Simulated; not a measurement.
MoW2 (3 atoms in the cell, total charge −6), run with an electronic-structure code.

```
crystal:
  lattice:
    - [4.4909990623, 0.0, 0.0]
    - [-2.2454995311, 3.8893192763, 0.0]
    - [0.0, 0.0, 2.7508430233]
  atoms:
    - { symbol: Mo, position: [0.0, 0.0, 0.0] }
    - { symbol: W, position: [0.3333333333, 0.6666666667, 0.3313263259] }
    - { symbol: W, position: [0.6666666667, 0.3333333333, 0.6686736741] }
basis:
  ecutwfc: 420
kpoints:
  mp_grid: { grid: [12, 12, 16] }
hamiltonian:
  xc: pbe
scf:
  occupations: { method: gaussian, width: 0.1 }
  max_iter: 80
output:
  forces: true
  eigenvalues: true
  stress: true
total_charge: -6
```

Command:
```bash
dft run input.yaml --threads 1 --pin off --max-ram 2560MiB --backend cpu --events-out ev --progress --plain --runs-dir out
```

**How does the iteration go?**

The run converged; it took 8 iterations. The residual falls at every step. The input holds a fault (a charge that the system can't hold). The SCF closed all the same, which doesn't make the results meaningful for the real system.

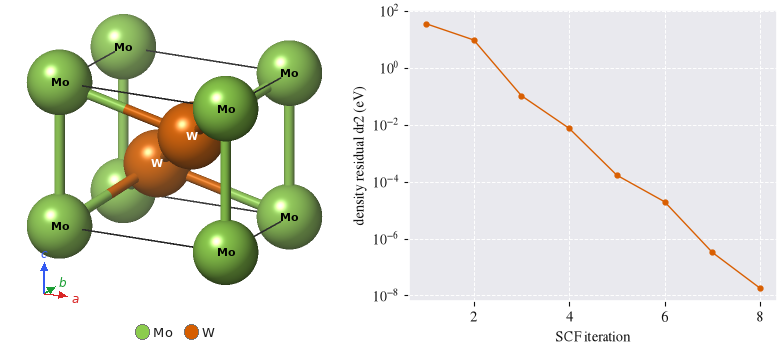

Beside the plot: the structure in its conventional cell.

SCF iterations of a calculation: density residual dr2. The starting density is a sum of atomic densities corrected by a trained network.

Run time: the run behind this (3 atoms in its input) needed 36 s of wall time on one thread of Intel Xeon Platinum 8175M (Skylake/Cascade Lake), with a peak memory of 0.55 GiB. The host was shared with other jobs. The program was a development build.
